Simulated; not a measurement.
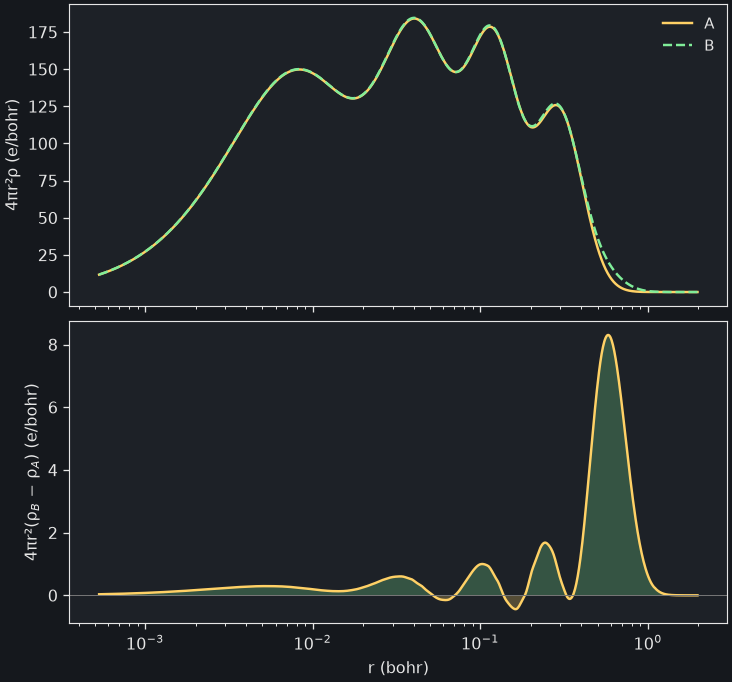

Two charge states of americium were computed: Am³²⁺ in [Kr] 4d10 4f14 5s2 5p1 (open shells shared over both j by 2j + 1); Am³⁵⁺ in [Kr] 4d10 4f14. Method: Dirac Kohn-Sham, PBE, spin-unpolarised, spherical densities, finite nucleus; computed with the in-house radial solver.

The plot shows both radial densities and the radial density of run B less that of run A; on the logarithmic r axis, areas aren't charges.

### Which run is A and which is B? Where does the charge move?

A is Am³⁵⁺ in [Kr] 4d10 4f14; B is Am³²⁺ in [Kr] 4d10 4f14 5s2 5p1 (open shells shared over both j by 2j + 1). B holds 3.0 electrons more than A where the difference is positive (most at r = 0.58 bohr) and hardly less anywhere, a net change of +3. The energy of B less that of A is −3580 eV.

Of two timed runs behind this, the shorter took 0.16 s of wall time and the longer 0.17 s, on one thread (processor not recorded).
